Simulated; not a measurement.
**Metal on semiconductor: Si/ZnS/CoSi2**

Wanted: barrier heights, local density of states and T(E) for Si/ZnS/CoSi2. The semiconductor is Si diamond(111), undoped, with its far face capped by hydrogen, and the metal is CoSi2 fluorite(111) turned by 180 degrees (type B), with ZnS wurtzite(0001) between them (whole bilayers). After relaxation the nearest pair at the metal is Si–Zn at 2.43 Å, along the normal. The common net has a side of 3.85 Å, which strains the semiconductor by -0.5 %, the layer between by +0.0 % and the metal by +1.6 %, against typed lattice constants near PBE's. The first steps treat the bulk crystals alone.

Main program and level: unnamed code; PBE DFT, plane waves, PAW files, in the first sound run; inputs show where later runs differ.

### Step 1. Starting point

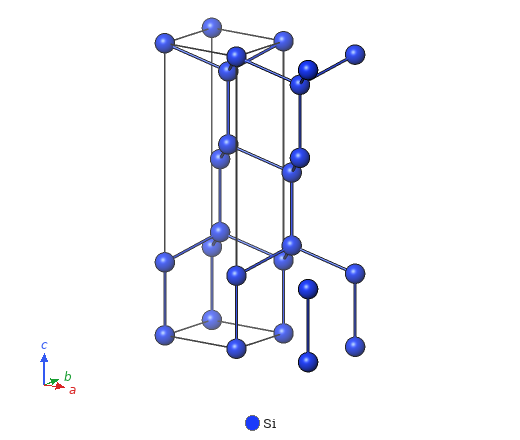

The starting structure, seen slightly off an axis (silicon blue). 2×1×1 cells are drawn. Bonds to atoms that aren't drawn are left out. Some periodic images of atoms are drawn too.

### Step 2. Layer spacing of the electrode, 6 atoms

The electrode is held to the junction's net and relaxed along the normal; its spacing is used for the ideal lead layers.

input.yaml reads:

```yaml
crystal:
  lattice:
    - [3.85, 0.0, 0.0]
    - [-1.925, 3.3341978046, 0.0]
    - [0.0, 0.0, 9.5049656028]
  atoms:
    - { symbol: Si, position: [0.0, 0.0, 0.0] }
    - { symbol: Si, position: [0.0, 0.0, 0.25] }
    - { symbol: Si, position: [0.3333333333, 0.6666666667, 0.3333333333] }
    - { symbol: Si, position: [0.3333333333, 0.6666666667, 0.5833333333] }
    - { symbol: Si, position: [0.6666666667, 0.3333333333, 0.6666666667] }
    - { symbol: Si, position: [0.6666666667, 0.3333333333, 0.9166666667] }
kpoints:
  mp_grid: { grid: [12, 12, 3] }
scf:
  occupations: { method: fermi_dirac, width: 0.1 }
  max_iter: 150
hamiltonian:
  xc: pbe
relax:
  f_tol: 0.01
  max_steps: 40
  cell: { fix: [a, b, angles] }
```

Launch:

```
$ dft run input.yaml --threads 8 --pin off --max-ram 24576MiB --backend cpu --events-out ev --progress --plain --runs-dir out
```

Numbers of over 12 decimals in the logs are rounded to 6 here.

The log of the run:

```text
Engine: dft, aarch64-unknown-linux-gnu
Pseudopotentials: kind: paw
Pseudopotential: Si, paw, valence charge 4, recommended cutoff 420 eV (normal), Si.paw
Functional definition: PBE
  parameter kappa = 0.804
  parameter beta = 0.066725
  exchange = pbe_x(kappa = kappa, mu = beta*pi^2/3)
  correlation = pbe_c(beta = beta)
Crystal: 6 atoms, lattice volume = 122.012 Å³
Basis set: ecut = 420 eV, 2383 PW (Γ), exchange–correlation on 54×54×128 points (8 copies of the dense FFT grid, shifted against one another)
Bands: 18, of which v1, the nominal top of the filled ones, is band 12 counted from 1 (11 counted from 0)
Symmetry: 36 space group operations
Space group: R-3m (ITA 166), of the structure as read, at distance tolerance 5.0e-5 Å
k-points: 50 of 432
Non-local potential: Si, projectors of the file, l = 0: 2, l = 1: 2, l = 2: 2
PAW form: soft (Blöchl's): semilocal exchange-correlation on the pseudo side does not see the compensation charge
PAW one-centre angular grid: Si, 110 points (default); XC on 64 Gauss nodes
Initial density: superposition of atomic densities (neutral atoms: chi_scale 0, normalization atom), corrected by the library's trained network
Initial wavefunctions: pseudopotential atomic-orbital guess
Functional: x = pbe(κ = 0.804, μ = 0.219515), c = pbe(β = 0.066725)
SCF iter   1: F=—  HF=-3814.855601 eV  |F-HF|=—  |Δ(HF+E_count)|=         —  Δρ=1.24e-3  dr2=1.17e-3  ethr=1.77e-3  ⟨swp⟩=6.7  Hψ=5625  notcnv=0
preconditioner: auto → Resta (q_TF=auto, 2.081 Å⁻¹)  ε∞=5.4  [insulator: Δε(μ)=0.703 eV  Ē_g=7.852 eV  σ=0.100 eV  W_gap=0.94  n_scr=24 (ndim 8)  ℏωp=16.5 eV  f_vac=0.000  D(μ)=0.04/eV (n_scr^D=0)  ε∞_Penn≈5.4]
SCF iter   2: F=—  HF=-3814.856532 eV  |F-HF|=—  |Δ(HF+E_count)|=   9.32e-4  Δρ=6.70e-4  dr2=3.57e-4  ethr=4.88e-6  ⟨swp⟩=2.2  Hψ=1819  notcnv=0
SCF iter   3: F=—  HF=-3814.856694 eV  |F-HF|=—  |Δ(HF+E_count)|=   1.61e-4  Δρ=7.73e-5  dr2=8.87e-6  ethr=1.49e-6  ⟨swp⟩=2.0  Hψ=1500  notcnv=0
SCF iter   4: F=—  HF=-3814.856698 eV  |F-HF|=—  |Δ(HF+E_count)|=   4.47e-6  Δρ=2.05e-5  dr2=8.99e-7  ethr=3.70e-8  ⟨swp⟩=2.0  Hψ=1499  notcnv=0
iter 5 did not close the SCF: its close was put off for the readings that it lacked (scf_convergence_deferred on its scf_iter line)
SCF iter   5: F=-3814.856699 eV  HF=-3814.856699 eV  |F-HF|=2.41e-8  |Δ(HF+E_count)|=   7.07e-7  Δρ=4.30e-6  dr2=1.30e-8  ethr=3.75e-9  ⟨swp⟩=2.0  Hψ=1491  notcnv=0
SCF iter   6: F=-3814.856699 eV  HF=-3814.856699 eV  |F-HF|=9.55e-11  |Δ(HF+E_count)|=   2.82e-8  Δρ=1.44e-6  dr2=1.69e-9  ethr=5.42e-11  ⟨swp⟩=2.0  Hψ=3052  notcnv=0
SCF 1 converged in 6 iterations: F = -3814.856699 eV  dr2 = 1.69e-9
  greatest PAW one-centre occupation: 0.633 electrons in one spin orbital (limit 2), on the Si atom at site 5 (counted from 0), in its partial waves of l = 0
relax step   1: F+E_penalty+E_count = -3814.85669893 eV  Δ(F+E_penalty+E_count) = +0.000e0 eV  max|allowed force component| = 8.291e-2 eV/Å  Δτ_max = 0.0000 Å  P = +0.557 GPa  Ω = 122.012 Å³  fix = [a, b, alpha, beta, gamma]  reactions: a +1.085, b +1.085 GPa  (6 SCF iters, dr2 threshold 1.00e-7 eV, accepted)
Crystal: 6 atoms, lattice volume = 121.931 Å³
Initial density: handed on by an earlier stage of this run
Initial wavefunctions: those handed on with the density
iter 1 solved again at ethr=1.04e-7 eV; its pass at ethr=3.10e-3 eV (dr2=2.49e-5 eV) is discarded
SCF iter   1: F=—  HF=-3814.857562 eV  |F-HF|=—  |Δ(HF+E_count)|=         —  Δρ=1.94e-4  dr2=3.62e-5  ethr=1.04e-7  ⟨swp⟩=2.7  Hψ=5826  notcnv=0
preconditioner: auto → Resta (q_TF=auto, 2.081 Å⁻¹)  ε∞=5.4  [insulator: Δε(μ)=0.687 eV  Ē_g=7.855 eV  σ=0.100 eV  W_gap=0.93  n_scr=24 (ndim 8)  ℏωp=16.5 eV  f_vac=0.000  D(μ)=0.04/eV (n_scr^D=0)  ε∞_Penn≈5.4]
SCF iter   2: F=—  HF=-3814.857556 eV  |F-HF|=—  |Δ(HF+E_count)|=   5.97e-6  Δρ=1.07e-4  dr2=1.06e-5  ethr=1.04e-7  ⟨swp⟩=1.3  Hψ=1042  notcnv=0
SCF iter   3: F=-3814.857555 eV  HF=-3814.857555 eV  |F-HF|=4.18e-8  |Δ(HF+E_count)|=   1.56e-6  Δρ=7.83e-6  dr2=8.99e-8  ethr=2.50e-9  ⟨swp⟩=3.0  Hψ=3623  notcnv=0
SCF 2 converged in 3 iterations: F = -3814.857555 eV  dr2 = 8.99e-8
relax step   2: F+E_penalty+E_count = -3814.85755458 eV  Δ(F+E_penalty+E_count) = -8.557e-4 eV  max|allowed force component| = 2.057e-2 eV/Å  Δτ_max = 0.0022 Å  P = +0.612 GPa  Ω = 121.931 Å³  energy of the carried Pulay correction = +1.112e-5 eV  fix = [a, b, alpha, beta, gamma]  reactions: a +1.008, b +1.008 GPa  (3 SCF iters, dr2 threshold 6.00e-7 eV, accepted)
Crystal: 6 atoms, lattice volume = 121.842 Å³
Basis set: ecut = 420 eV, 2371 PW (Γ), exchange–correlation on 54×54×128 points (8 copies of the dense FFT grid, shifted against one another)
iter 1 solved again at ethr=3.66e-8 eV; its pass at ethr=3.10e-3 eV (dr2=8.79e-6 eV) is discarded
SCF iter   1: F=—  HF=-3814.857646 eV  |F-HF|=—  |Δ(HF+E_count)|=         —  Δρ=9.66e-5  dr2=1.29e-5  ethr=3.66e-8  ⟨swp⟩=2.5  Hψ=5816  notcnv=0
preconditioner: auto → Resta (q_TF=auto, 2.081 Å⁻¹)  ε∞=5.4  [insulator: Δε(μ)=0.685 eV  Ē_g=7.857 eV  σ=0.100 eV  W_gap=0.93  n_scr=24 (ndim 8)  ℏωp=16.5 eV  f_vac=0.000  D(μ)=0.04/eV (n_scr^D=0)  ε∞_Penn≈5.4]
SCF iter   2: F=—  HF=-3814.857643 eV  |F-HF|=—  |Δ(HF+E_count)|=   3.04e-6  Δρ=5.20e-5  dr2=3.79e-6  ethr=3.66e-8  ⟨swp⟩=2.0  Hψ=1411  notcnv=0
SCF iter   3: F=-3814.857642 eV  HF=-3814.857642 eV  |F-HF|=3.71e-8  |Δ(HF+E_count)|=   8.54e-7  Δρ=4.93e-6  dr2=4.53e-8  ethr=3.40e-10  ⟨swp⟩=3.6  Hψ=3879  notcnv=0
SCF 3 converged in 3 iterations: F = -3814.857642 eV  dr2 = 4.53e-8
relax step   3: F+E_penalty+E_count = -3814.85764183 eV  Δ(F+E_penalty+E_count) = -8.725e-5 eV  max|allowed force component| = 4.721e-4 eV/Å  Δτ_max = 0.0005 Å  P = +0.677 GPa  Ω = 121.842 Å³  energy of the carried Pulay correction = +2.326e-5 eV  fix = [a, b, alpha, beta, gamma]  reactions: a +1.005, b +1.005 GPa  (3 SCF iters, dr2 threshold 8.15e-8 eV, accepted)
Initial wavefunctions: pseudopotential atomic-orbital guess (no wavefunctions were taken with the density)
iter 1 solved again at ethr=5.11e-8 eV; its pass at ethr=3.10e-3 eV (dr2=1.23e-5 eV) is discarded
SCF iter   1: F=—  HF=-3814.857616 eV  |F-HF|=—  |Δ(HF+E_count)|=         —  Δρ=5.11e-6  dr2=4.14e-8  ethr=5.11e-8  ⟨swp⟩=3.2  Hψ=8274  notcnv=0
preconditioner: auto → Resta (q_TF=auto, 2.081 Å⁻¹)  ε∞=5.4  [insulator: Δε(μ)=0.686 eV  Ē_g=7.857 eV  σ=0.100 eV  W_gap=0.93  n_scr=24 (ndim 8)  ℏωp=16.5 eV  f_vac=0.000  D(μ)=0.04/eV (n_scr^D=0)  ε∞_Penn≈5.4]
SCF iter   2: F=—  HF=-3814.857617 eV  |F-HF|=—  |Δ(HF+E_count)|=   3.92e-7  Δρ=3.40e-6  dr2=2.20e-8  ethr=1.73e-10  ⟨swp⟩=2.1  Hψ=1503  notcnv=0
SCF iter   3: F=—  HF=-3814.857617 eV  |F-HF|=—  |Δ(HF+E_count)|=   2.36e-8  Δρ=8.56e-7  dr2=4.78e-10  ethr=9.18e-11  ⟨swp⟩=2.0  Hψ=1500  notcnv=0
SCF iter   4: F=—  HF=-3814.857617 eV  |F-HF|=—  |Δ(HF+E_count)|=  2.86e-10  Δρ=3.99e-7  dr2=1.10e-10  ethr=1.00e-12  ⟨swp⟩=4.0  Hψ=2909  notcnv=0
SCF iter   5: F=-3814.857617 eV  HF=-3814.857617 eV  |F-HF|=2.73e-12  |Δ(HF+E_count)|=  1.03e-10  Δρ=3.77e-8  dr2=1.16e-12  ethr=1.00e-12  ⟨swp⟩=4.0  Hψ=2907  notcnv=0
SCF 4 converged in 5 iterations: F = -3814.857617 eV  dr2 = 1.16e-12
relax step   4: F+E_penalty+E_count = -3814.85761689 eV  Δ(F+E_penalty+E_count) = +2.494e-5 eV  max|allowed force component| = 4.813e-4 eV/Å  Δτ_max = 0.0000 Å  P = +0.677 GPa  Ω = 121.842 Å³  fix = [a, b, alpha, beta, gamma]  reactions: a +1.005, b +1.005 GPa  stress off target by 1.98e-2 GPa on what of the cell is left free  SCF on the basis re-selected at this cell (its energy is not comparable with the rows above)  (5 SCF iters)
basis re-selected at this cell: Δ(F+E_penalty+E_count) = +2.494e-5 eV, ΔP = -0.001 GPa vs the last step (what re-selecting the basis moved, of the pressure what is left beyond the Pulay correction that the steps carried, after the strain that the cell walked since its last selection, with what the two solves' SCF thresholds leave and, on support functions, any second-order correction that the steps lacked; it is no m [...]
SCF converged after 5 iterations
Free energy (F): -3814.857617 eV
Harris-Foulkes:  -3814.857617 eV  (|F-HF|=2.73e-12)
Internal energy: -3814.855297 eV  (E = F + TS)
E sigma→0 (E₀):  -3814.856457 eV
Entropy (-TS):   -0.002319 eV (-0.387 meV/atom)
Fermi energy:    6.392483 eV
--- Per-component energies (eV) ---
  E_band       = 25.389519
  E_kinetic    = 241.128032
  E_local      = -167.045682  (includes V_loc(G=0)·N_el)
  E_nonlocal   = 155.532756
  E_hartree    = 45.244401
  E_xc         = -330.687507
  E_vxc        = -279.880144  (∫ρ·V_xc dr)
  E_paw        = -3076.669428  (= ΣΔE_a)
  E_vpaw       = -14.834275  (= ΣTr[D̂ρ^β])
  E_aug_tail   = 0.000037  (compensation charges beyond the density's cutoff)
  E_ewald      = -682.357906
  E_smearing   = -0.002319  (= −TS)
  E_closure    = 0.000000  (closes the sum)
  Σ components = -3814.857617   (vs F -3814.857617, Δ=0.00e0)
--- Forces (eV/Å), atoms counted from 1 ---
  atom   1  Si    -0.00000000    -0.00000000     0.00048131
  atom   2  Si     0.00000000     0.00000000    -0.00048131
  atom   3  Si    -0.00000000    -0.00000000     0.00048131
  atom   4  Si     0.00000000     0.00000000    -0.00048131
  atom   5  Si    -0.00000000    -0.00000000     0.00048131
  atom   6  Si     0.00000000     0.00000000    -0.00048131
  max |Σ_I F_I| component: 4.93e-17 eV/Å
--- Stress (GPa, compression-positive) ---
        1.004965       0.000000      -0.000000
        0.000000       1.004965      -0.000000
       -0.000000      -0.000000       0.019807
  P = ⅓ Tr σ = 0.6766 GPa (6.766 kbar)
--- Relaxed structure (3 steps of the walk, 3 accepted, 1 SCFs on fresh bases) ---
  F+E_penalty+E_count = -3814.85761689 eV   max|allowed force component| = 4.813e-4 eV/Å   (the final SCF, on the basis selected at the relaxed cell)
  cell:  # Å, volume = 121.8422 Å³
    - [3.850000, 0, 0]
    - [-1.925000, 3.334198, 0]
    - [0, 0, 9.491738]
  atoms:
    - { symbol: Si, position: [0, 0, 0.000278066] }
    - { symbol: Si, position: [0, 0, 0.249722] }
    - { symbol: Si, position: [0.333333, 0.666667, 0.333611] }
    - { symbol: Si, position: [0.333333, 0.666667, 0.583055] }
    - { symbol: Si, position: [0.666667, 0.333333, 0.666945] }
    - { symbol: Si, position: [0.666667, 0.333333, 0.916389] }
```

It took 2.8 s on 8 threads of Arm Neoverse V2, shared host; peak memory 0.51 GiB; 19 s of CPU time.

The steps of the relaxation:

```
step  energy less that of the first step (eV)  largest force component (eV/Å)  pressure (GPa)  volume (Å³)
   1                                   0.0000                          0.0829            0.56       122.01
   2                                  -0.0009                          0.0206            0.61       121.93
   3                                  -0.0009                          0.0005            0.68       121.84
  4*                                  -0.0009                          0.0005            0.68       121.84
```

Relaxation steps marked * repeat the geometry before them on a plane-wave basis chosen anew for their cell, so energy and pressure can jump there.

The run keeps the 36 symmetry operations that it works with, so distortions that break them were not tested.

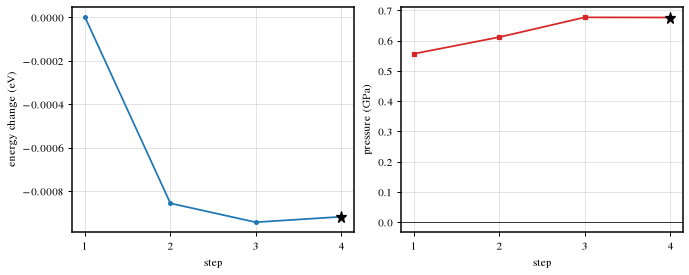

Energy and pressure along the relaxation. Stars mark steps on a basis chosen anew.

```
conventional cell, symmetrised  before  after  change
                         a (Å)   3.850  3.850  +0.0 %
                         b (Å)   3.850  3.850  +0.0 %
                         c (Å)   9.505  9.492  -0.1 %
              volume (Å³/atom)   20.34  20.31  -0.1 %
```

The relaxed structure:

```cif
data_structure
_symmetry_space_group_name_H-M 'P 1'
_symmetry_Int_Tables_number 1
_cell_length_a 3.8500
_cell_length_b 3.8500
_cell_length_c 9.4917
_cell_angle_alpha 90.000
_cell_angle_beta 90.000
_cell_angle_gamma 120.000
_cell_volume 121.84
loop_
_atom_site_label
_atom_site_type_symbol
_atom_site_fract_x
_atom_site_fract_y
_atom_site_fract_z
_atom_site_occupancy
Si1 Si 0.00000 0.00000 0.00028 1
Si2 Si 0.00000 0.00000 0.24972 1
Si3 Si 0.33333 0.66667 0.33361 1
Si4 Si 0.33333 0.66667 0.58306 1
Si5 Si 0.66667 0.33333 0.66694 1
Si6 Si 0.66667 0.33333 0.91639 1
```

Numbers from this step:

```yaml
free_energy: -3814.8576 eV
fermi_energy: 6.392 eV
pressure: 0.6766 GPa
```

The cell shrank by 0.1 % in volume.

[end of part 1 of 6]

[Logs are printed without paths, hosts, clocks, repeated set-up lines and the standing remarks that a program may print on its own settings, such as how far it seeks lower states.]

[Hosts, paths, dates, database ids (printed as entryN), source tags and the programs' standing remarks are cut or masked in the printed files.]
